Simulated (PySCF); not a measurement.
## C2F3N: geometry relaxation

System: C2F3N, SMILES N#CC(F)(F)F.
Method: HF/6-31G*, RHF (PySCF 2.14.0).

The geometry comes from this level: PBE0-D4/def2-TZVP symmetrised.

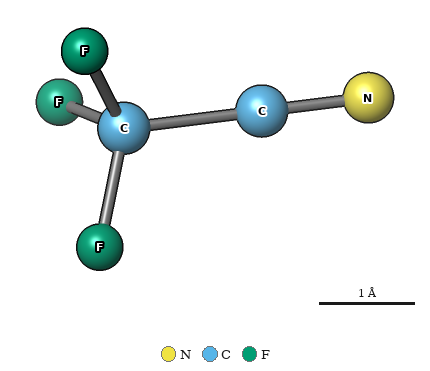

The structure as given in the input (ball-and-stick view, seen at a tilt). Bond lengths as drawn: C–C 1.48 Å, C–F 1.33 Å and C–N 1.15 Å.

### Results in brief

- outcome: converged
- total energy: −428.477577 hartree
- basis functions: 84
- HOMO: −14.37 eV
- LUMO: 4.26 eV
- zero-point energy: 0.025529 hartree
- dipole moment: 1.49 D
- wavenumbers, lowest and highest: 220 and 2662 cm⁻¹
- hardware: 1 thread of Arm Neoverse V1, 24 GiB of memory available, shared host
- wall time: 77 s
- peak memory: 0.19 GiB

### The input (input.py)
```python
import numpy
from pyscf import gto, symm
from pyscf.hessian import thermo
from pyscf.geomopt.geometric_solver import kernel as optimise

mol = gto.M(
    atom='''
N      2.055884    -3.431814     1.825290
C      1.043180    -1.741454     0.926348
C     -0.265644     0.443447    -0.235834
F     -2.362528    -0.315176    -1.379345
F      1.223305     1.542086    -1.925867
F     -0.868040     2.123812     1.522957
''',
    max_memory=1860,
    basis='6-31g*',
    verbose=3,
    unit='bohr',
)

hf = mol.RHF()
hf.conv_tol = 1e-10
converged, mol_eq = optimise(hf, maxsteps=80)
print('converged:', converged)
print(mol_eq.tostring())

hf.reset(mol_eq)
mol = mol_eq
hf.kernel()
e_tot = hf.e_tot
print(f'total energy: {e_tot:.8f} hartree')
hess = hf.Hessian().kernel()
modes = thermo.harmonic_analysis(mol, hess)
print('frequencies (1/cm)', numpy.round(modes['freq_wavenumber'], 1))
symm.geom.TOLERANCE = 1e-3  # for the symmetry number
th = thermo.thermo(hf, modes['freq_au'], 298.15, 101325)
thermo.dump_thermo(mol, th)
```

Launched with:
```bash
OMP_NUM_THREADS=1 python input.py
```

### Output
```
#|     Arguments passed to driver run_optimizer():      |#
customengine              <pyscf.geomopt.geometric_solver.PySCFEngine object>
maxiter                   80
----------------------------------------------------------
Custom engine selected.
Bonds will be generated from interatomic distances less than 1.20 times sum of covalent radii
18 internal coordinates being used (instead of 18 Cartesians)
Internal coordinate system (atoms numbered from 1):
Distance 1-2
Distance 2-3
Distance 3-4
Distance 3-5
Distance 3-6
Angle 2-3-4
Angle 2-3-5
Angle 2-3-6
Angle 4-3-5
Angle 4-3-6
Angle 5-3-6
LinearAngleX 1-2-3
LinearAngleY 1-2-3
Translation-X 1-6
Translation-Y 1-6
Translation-Z 1-6
Rotation-A 1-6
Rotation-B 1-6
Rotation-C 1-6
<class 'geometric.internal.Distance'> : 5
<class 'geometric.internal.Angle'> : 6
<class 'geometric.internal.LinearAngle'> : 2
<class 'geometric.internal.TranslationX'> : 1
<class 'geometric.internal.TranslationY'> : 1
<class 'geometric.internal.TranslationZ'> : 1
<class 'geometric.internal.RotationA'> : 1
<class 'geometric.internal.RotationB'> : 1
<class 'geometric.internal.RotationC'> : 1
> ===== Optimization Info: ====
> Job type: Energy minimization
> Maximum number of optimization cycles: 80
> Initial / maximum trust radius (Angstrom): 0.100 / 0.300
> Convergence Criteria:
> Will converge when all 5 criteria are reached:
>  |Delta-E| < 1.00e-06
>  RMS-Grad  < 3.00e-04
>  Max-Grad  < 4.50e-04
>  RMS-Disp  < 1.20e-03
>  Max-Disp  < 1.80e-03
> === End Optimization Info ===

Geometry optimization cycle 1
Cartesian coordinates (Angstrom)
 Atom        New coordinates             dX        dY        dZ
   N   1.087927  -1.816038   0.965902    0.000000  0.000000  0.000000
   C   0.552027  -0.921538   0.490202    0.000000  0.000000 -0.000000
   C  -0.140573   0.234662  -0.124798    0.000000  0.000000  0.000000
   F  -1.250196  -0.166784  -0.729918    0.000000  0.000000  0.000000
   F   0.647345   0.816037  -1.019125    0.000000 -0.000000  0.000000
   F  -0.459347   1.123873   0.805914    0.000000  0.000000  0.000000
converged SCF energy = -428.476021032811
--------------- RHF_Scanner gradients ---------------
         x                y                z
0 N     0.0205637784    -0.0343207708     0.0182487005
1 C    -0.0203661556     0.0339881578    -0.0180672314
2 C     0.0087379870    -0.0145794771     0.0077725896
3 F    -0.0158883898    -0.0059371624    -0.0086262123
4 F     0.0114524741     0.0082169174    -0.0128082754
5 F    -0.0044996942     0.0126323350     0.0134804291
----------------------------------------------
cycle 1: E = -428.476021033  dE = -428.476  norm(grad) = 0.0725665
Step    0 : Gradient = 2.963e-02/4.397e-02 (rms/max) Energy = -428.4760210328
Hessian Eigenvalues: 5.00000e-02 5.00000e-02 5.00000e-02 ... 6.04317e-01 6.04366e-01 1.37319e+00

Geometry optimization cycle 2
Cartesian coordinates (Angstrom)
 Atom        New coordinates             dX        dY        dZ
   N   1.080042  -1.802885   0.958911   -0.007885  0.013152 -0.006991
   C   0.552075  -0.921615   0.490227    0.000048 -0.000078  0.000025
   C  -0.140234   0.234070  -0.124484    0.000339 -0.000592  0.000314
   F  -1.236131  -0.161192  -0.722361    0.014065  0.005592  0.007557
   F   0.636897   0.808973  -1.007791   -0.010448 -0.007064  0.011334
   F  -0.455466   1.112861   0.793676    0.003881 -0.011012 -0.012239
converged SCF energy = -428.4775404479
--------------- RHF_Scanner gradients ---------------
         x                y                z
0 N    -0.0024086995     0.0040226378    -0.0021413197
1 C     0.0011028169    -0.0018397518     0.0009797997
2 C     0.0025515173    -0.0042679720     0.0022773491
3 F     0.0002471411     0.0012549487    -0.0000676609
4 F    -0.0011595067     0.0005279083     0.0001546212
5 F    -0.0003332691     0.0003022291    -0.0012027894
----------------------------------------------
cycle 2: E = -428.477540448  dE = -0.00151942  norm(grad) = 0.00818404
Step    1 : Displace = 1.381e-02/1.696e-02 (rms/max) Trust = 1.000e-01 (=) Grad = 3.341e-03/5.469e-03 (rms/max) E (change) = -428.4775404479 (-1.519e-03) Quality = 0.947
Hessian Eigenvalues: 5.00000e-02 5.00000e-02 5.00000e-02 ... 6.04338e-01 6.04799e-01 1.47750e+00

Geometry optimization cycle 3
Cartesian coordinates (Angstrom)
 Atom        New coordinates             dX        dY        dZ
   N   1.080380  -1.803474   0.959237    0.000337 -0.000589  0.000327
   C   0.551727  -0.921025   0.489906   -0.000348  0.000590 -0.000321
   C  -0.142443   0.237786  -0.126471   -0.002208  0.003716 -0.001987
   F  -1.237143  -0.163912  -0.722497   -0.001012 -0.002720 -0.000136
   F   0.639603   0.808191  -1.008531    0.002706 -0.000782 -0.000741
   F  -0.454941   1.112646   0.796534    0.000525 -0.000215  0.002858
converged SCF energy = -428.477572776826
--------------- RHF_Scanner gradients ---------------
         x                y                z
0 N    -0.0003370900     0.0005647551    -0.0003019022
1 C    -0.0000254748     0.0000365748    -0.0000167179
2 C    -0.0002929561     0.0004927239    -0.0002612598
3 F    -0.0001424614    -0.0006688118     0.0000296176
4 F     0.0006243635    -0.0002724046    -0.0000932674
5 F     0.0001736188    -0.0001528374     0.0006435298
----------------------------------------------
cycle 3: E = -428.477572777  dE = -3.23289e-05  norm(grad) = 0.00152699
Step    2 : Displace = 2.863e-03/4.757e-03 (rms/max) Trust = 1.414e-01 (+) Grad = 6.234e-04/7.237e-04 (rms/max) E (change) = -428.4775727768 (-3.233e-05) Quality = 0.802
Hessian Eigenvalues: 5.00000e-02 5.00000e-02 5.00000e-02 ... 6.04346e-01 6.33204e-01 1.35651e+00

Geometry optimization cycle 4
Cartesian coordinates (Angstrom)
 Atom        New coordinates             dX        dY        dZ
   N   1.081544  -1.805419   0.960278    0.001164 -0.001945  0.001040
   C   0.552677  -0.922604   0.490740    0.000949 -0.001578  0.000834
   C  -0.142178   0.237336  -0.126232    0.000264 -0.000450  0.000238
   F  -1.237230  -0.161991  -0.722882   -0.000087  0.001921 -0.000385
   F   0.638013   0.809338  -1.008676   -0.001589  0.001147 -0.000144
   F  -0.455643   1.113552   0.794949   -0.000702  0.000906 -0.001584
converged SCF energy = -428.477576506468
--------------- RHF_Scanner gradients ---------------
         x                y                z
0 N     0.0003170469    -0.0005280454     0.0002798159
1 C    -0.0000809682     0.0001335957    -0.0000694242
2 C     0.0000022655    -0.0000037082     0.0000020430
3 F    -0.0000898132     0.0001240623    -0.0000757929
4 F    -0.0000681287     0.0001351786    -0.0000784891
5 F    -0.0000804022     0.0001389171    -0.0000581527
----------------------------------------------
cycle 4: E = -428.477576506  dE = -3.72964e-06  norm(grad) = 0.000757836
Step    3 : Displace = 1.922e-03/2.494e-03 (rms/max) Trust = 2.000e-01 (+) Grad = 3.094e-04/6.765e-04 (rms/max) E (change) = -428.4775765065 (-3.730e-06) Quality = 0.645
Hessian Eigenvalues: 5.00000e-02 5.00000e-02 5.00000e-02 ... 6.04345e-01 6.12368e-01 1.42875e+00

Geometry optimization cycle 5
Cartesian coordinates (Angstrom)
 Atom        New coordinates             dX        dY        dZ
   N   1.081141  -1.804750   0.959925   -0.000403  0.000669 -0.000353
   C   0.552386  -0.922116   0.490478   -0.000290  0.000487 -0.000262
   C  -0.142160   0.237308  -0.126218    0.000018 -0.000028  0.000014
   F  -1.237075  -0.162428  -0.722714    0.000154 -0.000437  0.000168
   F   0.638317   0.808982  -1.008533    0.000304 -0.000356  0.000143
   F  -0.455425   1.113216   0.795240    0.000218 -0.000336  0.000290
converged SCF energy = -428.477577169817
--------------- RHF_Scanner gradients ---------------
         x                y                z
0 N    -0.0000045045     0.0000084492    -0.0000052972
1 C    -0.0000050851     0.0000071820    -0.0000025711
2 C     0.0000064803    -0.0000106953     0.0000056452
3 F     0.0000134878     0.0000089262     0.0000064069
4 F    -0.0000130420    -0.0000048623     0.0000108475
5 F     0.0000026635    -0.0000089997    -0.0000150313
----------------------------------------------
cycle 5: E = -428.47757717  dE = -6.63349e-07  norm(grad) = 3.63335e-05
```

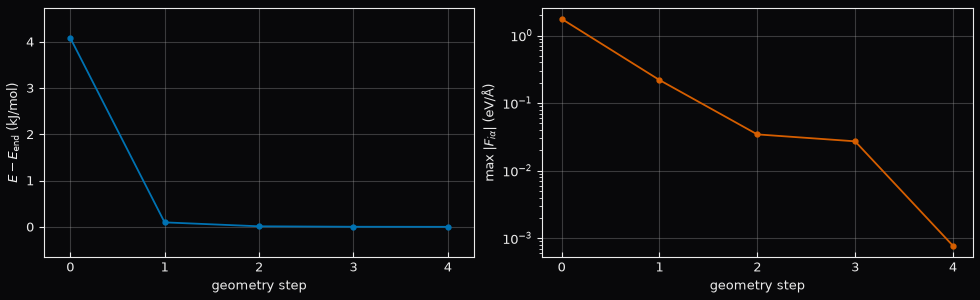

Progress of the relaxation, step by step (steps are counted from 0).

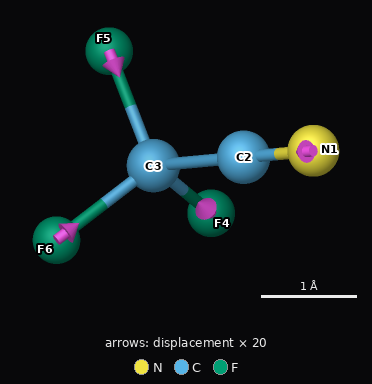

The starting structure with the displacements as pink arrows, magnified 20 times (ball-and-stick view, seen at a tilt). The two geometries are laid on each other by the best rigid fit. Over 4 geometry steps the energy falls by 4.09 kJ/mol. Largest force component: 1.8 eV/Å at the start, 0.00077 eV/Å at the end. The largest moves after the best rigid fit, 0.016 Å, are those of F4, F5 and F6. By element the largest moves are F 0.016 Å, N 0.014 Å, C 0.003 Å. Among the contacts that change: C3–F4 1.326 → 1.309 Å, N1–C2 1.146 → 1.131 Å, C2–C3 1.481 → 1.486 Å. (Atoms are counted from 1 in the order of the input.)

```
Step    4 : Displace = 5.557e-04/8.575e-04 (rms/max) Trust = 2.000e-01 (=) Grad = 1.483e-05/1.772e-05 (rms/max) E (change) = -428.4775771698 (-6.633e-07) Quality = 0.982
Hessian Eigenvalues: 5.00000e-02 5.00000e-02 5.00000e-02 ... 6.04345e-01 6.12368e-01 1.42875e+00
Converged! =D

converged: True
N           1.08114093       -1.80474960        0.95992481
C           0.55238642       -0.92211626        0.49047833
C          -0.14216018        0.23730763       -0.12621802
F          -1.23707546       -0.16242823       -0.72271437
F           0.63831694        0.80898231       -1.00853290
F          -0.45542519        1.11321639        0.79523956
converged SCF energy = -428.477577169821
total energy: -428.47757717 hartree
frequencies (1/cm) [ 219.9  219.9  517.5  517.5  565.7  695.5  695.5  890.5 1382.2 1419.6
 1419.6 2662.4]
temperature 298.1500 [K]
pressure 101325.00 [Pa]
Rotational constants [GHz] 5.85615 3.00595 3.00595
Symmetry number 3
Zero-point energy (ZPE) 0.02553 [Eh]   67025.372 [J/mol]
                           tot       elec      trans        rot        vib
Entropy [J/mol/K]       293.203      0.000    165.544    100.529     27.131
Cv [J/mol/K]             65.317      0.000     12.472     12.472     40.374
Cp [J/mol/K]             73.632      0.000     20.786     12.472     40.374
Internal energy [J/mol]                      3718.434   3718.434  72197.243
Internal energy [Eh]   -428.44725  -428.47758
Enthalpy [J/mol]                             6197.391   3718.434  72197.243
Enthalpy [Eh]          -428.44630
Gibbs free energy [J/mol]                  -43159.416 -26254.314  64108.255
Gibbs free energy [Eh] -428.47960
```

### Trajectory as extended XYZ (Å, eV, eV/Å), 5 frames, from step=0 to step=4
```
6
Properties=species:S:1:pos:R:3:forces:R:3 step=0 energy=-11659.42651
N     1.0879   -1.8160    0.9659   -1.0574   1.7648  -0.9384
C     0.5520   -0.9215    0.4902    1.0473  -1.7477   0.9291
C    -0.1406    0.2347   -0.1248   -0.4493   0.7497  -0.3997
F    -1.2502   -0.1668   -0.7299    0.8170   0.3053   0.4436
F     0.6473    0.8160   -1.0191   -0.5889  -0.4225   0.6586
F    -0.4593    1.1239    0.8059    0.2314  -0.6496  -0.6932
6
Properties=species:S:1:pos:R:3:forces:R:3 step=1 energy=-11659.46785
N     1.0800   -1.8029    0.9589    0.1239  -0.2069   0.1101
C     0.5521   -0.9216    0.4902   -0.0567   0.0946  -0.0504
C    -0.1402    0.2341   -0.1245   -0.1312   0.2195  -0.1171
F    -1.2361   -0.1612   -0.7224   -0.0127  -0.0645   0.0035
F     0.6369    0.8090   -1.0078    0.0596  -0.0271  -0.0080
F    -0.4555    1.1129    0.7937    0.0171  -0.0155   0.0619
6
Properties=species:S:1:pos:R:3:forces:R:3 step=2 energy=-11659.46873
N     1.0804   -1.8035    0.9592    0.0173  -0.0290   0.0155
C     0.5517   -0.9210    0.4899    0.0013  -0.0019   0.0009
C    -0.1424    0.2378   -0.1265    0.0151  -0.0253   0.0134
F    -1.2371   -0.1639   -0.7225    0.0073   0.0344  -0.0015
F     0.6396    0.8082   -1.0085   -0.0321   0.0140   0.0048
F    -0.4549    1.1126    0.7965   -0.0089   0.0079  -0.0331
6
Properties=species:S:1:pos:R:3:forces:R:3 step=3 energy=-11659.46883
N     1.0815   -1.8054    0.9603   -0.0163   0.0272  -0.0144
C     0.5527   -0.9226    0.4907    0.0042  -0.0069   0.0036
C    -0.1422    0.2373   -0.1262   -0.0001   0.0002  -0.0001
F    -1.2372   -0.1620   -0.7229    0.0046  -0.0064   0.0039
F     0.6380    0.8093   -1.0087    0.0035  -0.0070   0.0040
F    -0.4556    1.1136    0.7949    0.0041  -0.0071   0.0030
6
Properties=species:S:1:pos:R:3:forces:R:3 step=4 energy=-11659.46885
N     1.0811   -1.8048    0.9599    0.0002  -0.0004   0.0003
C     0.5524   -0.9221    0.4905    0.0003  -0.0004   0.0001
C    -0.1422    0.2373   -0.1262   -0.0003   0.0006  -0.0003
F    -1.2371   -0.1624   -0.7227   -0.0007  -0.0005  -0.0003
F     0.6383    0.8090   -1.0085    0.0007   0.0003  -0.0006
F    -0.4554    1.1132    0.7952   -0.0001   0.0005   0.0008
```

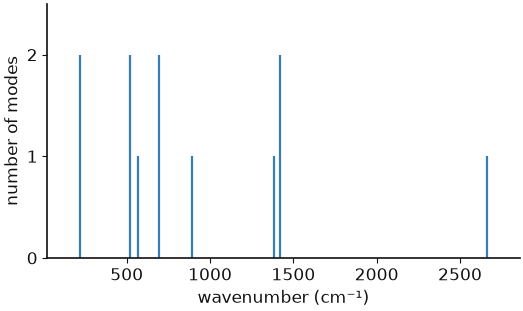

Harmonic vibrational wavenumbers from the force constants; neighbouring modes closer than 11 cm⁻¹ are counted in one stick. 12 modes from 220 to 2662 cm⁻¹, none imaginary.

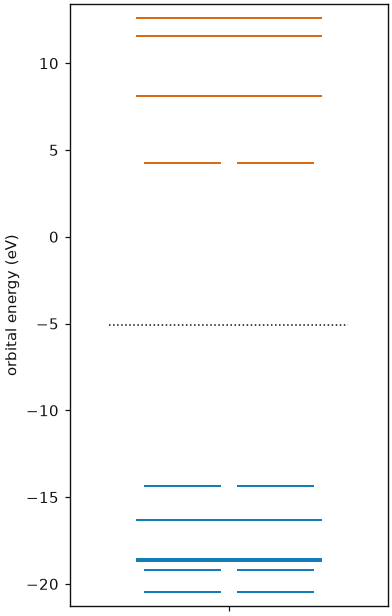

Orbital energies near the frontier; the dotted line parts filled from empty levels, and levels within 0.02 eV of each other stand side by side. Highest filled −14.37 eV, lowest empty 4.26 eV, 18.63 eV apart.
